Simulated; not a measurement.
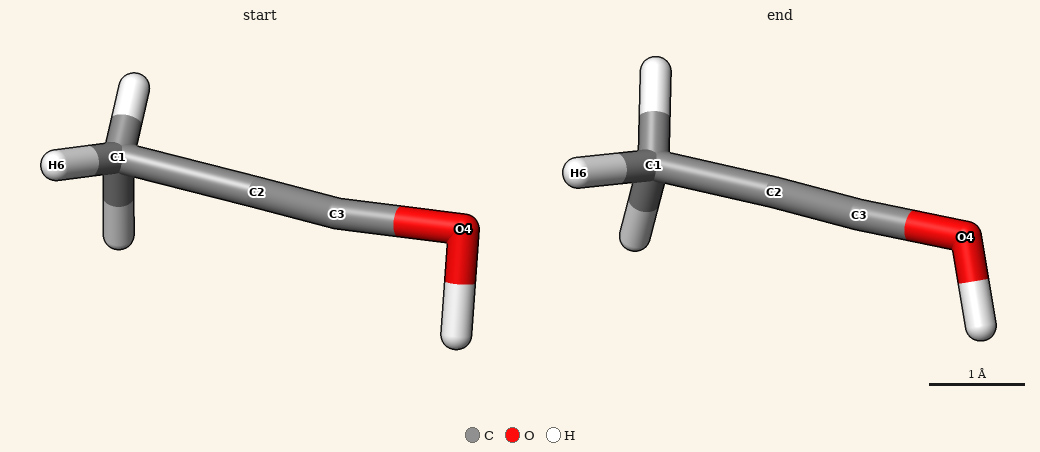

The structure of C$_{3}$H$_{4}$O before (left) and after (right) a relaxation, at one scale.

A stick model, seen at a tilt.

Computed with RKS CAM-B3LYP/aug-pcseg-2.

Input
```yaml
crystal:
  periodic: [false, false, false]
  atoms:
    - {symbol: C, position_ang: [-0.362034, 1.364914, -0.572168]}
    - {symbol: C, position_ang: [0.169751, -0.138411, -0.168371]}
    - {symbol: C, position_ang: [0.528609, -1.066033, 0.488368]}
    - {symbol: O, position_ang: [1.162672, -2.349252, 0.881769]}
    - {symbol: H, position_ang: [-1.151864, 1.028433, -1.307672]}
    - {symbol: H, position_ang: [-0.681813, 1.780493, 0.212014]}
    - {symbol: H, position_ang: [0.280734, 1.663822, -1.035947]}
    - {symbol: H, position_ang: [0.165272, -2.848137, 0.765731]}
basis:
  gaussian: {orbitals: aug-pcseg-2}
hamiltonian: {xc: {name: CAM-B3LYP}}
relax: {f_tol: 0.001, max_steps: 3}
```

Run as
```bash
dft run in.yaml --threads 2 --pin off --events-out ev --progress --plain --max-ram 4352MiB
```

Summarise the run.

The relaxation stopped without meeting its thresholds, so the last structure isn't shown to be converged. The input was poor on purpose: steps. The atom that moves furthest after the best rigid fit is O4 (0.22 Å). By element the largest moves are O 0.22 Å, H 0.18 Å, C 0.18 Å. Some distances before and after: C1–H7 0.847 → 1.095 Å, C1–C2 1.645 → 1.448 Å, C3–O4 1.484 → 1.300 Å, O4–H8 1.121 → 0.948 Å. Bond angles that change, for instance: C3–O4–H8 88.7° → 108.1°, C2–C1–H5 96.5° → 109.3°, H6–C1–H7 123.8° → 113.1°. After 2 geometry steps the energy has fallen by 364.3 kJ/mol. Largest force component: 15 eV/Å at the start, 0.98 eV/Å at the end.

Time and hardware: the run behind this (8 atoms in its input) lasted 21 s of wall time on 2 threads of Intel Xeon Platinum 8488C. The host was shared with other jobs. The program was a development build.
